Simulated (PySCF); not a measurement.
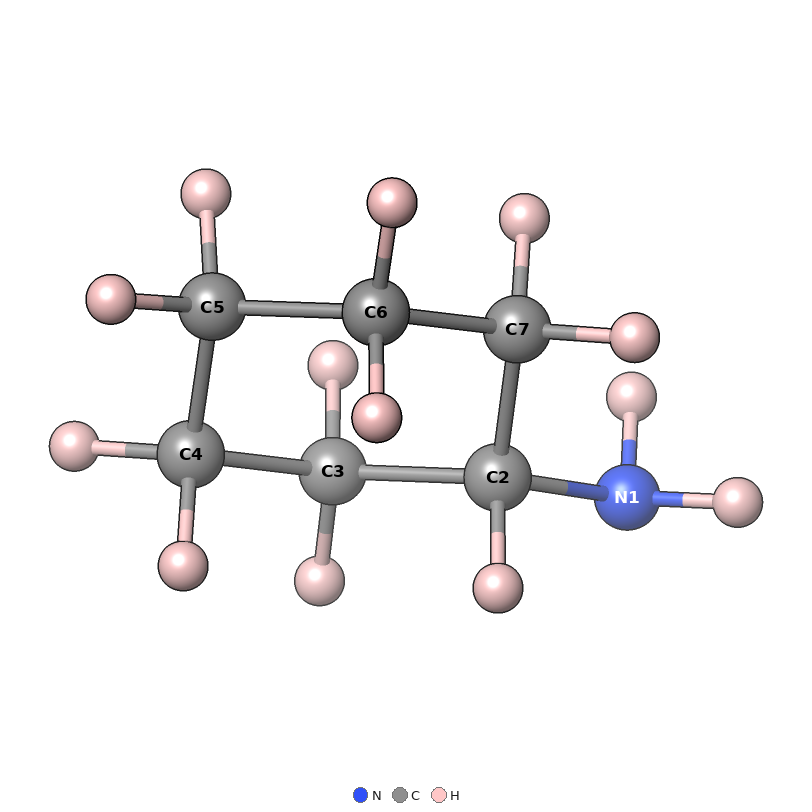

Atoms fade into the background with distance from the viewer. Computed geometry: PBE0-D3(BJ)/def2-SVP optimisation. No frequency run is at hand to confirm it as a minimum.

What is the conformation of the ring C2–C3–C4–C5–C6–C7?

Answer. It is a chair (Cremer–Pople θ = 0°, folded into 0 to 90°). The Cremer–Pople amplitude Q is 0.56 Å.

Give the torsion angles round the ring, beginning with the bond from its second to its third atom.

Answer. 55°, −55°, 55°, −55°, 54°, −54°.

Are the substituents other than hydrogen axial or equatorial?

Answer. N1 on C2 is equatorial.

Run time: the PBE0-D3(BJ)/def2-SVP geometry optimisation behind this (20 atoms in its input) needed 43 s of wall time on one thread (processor not recorded).
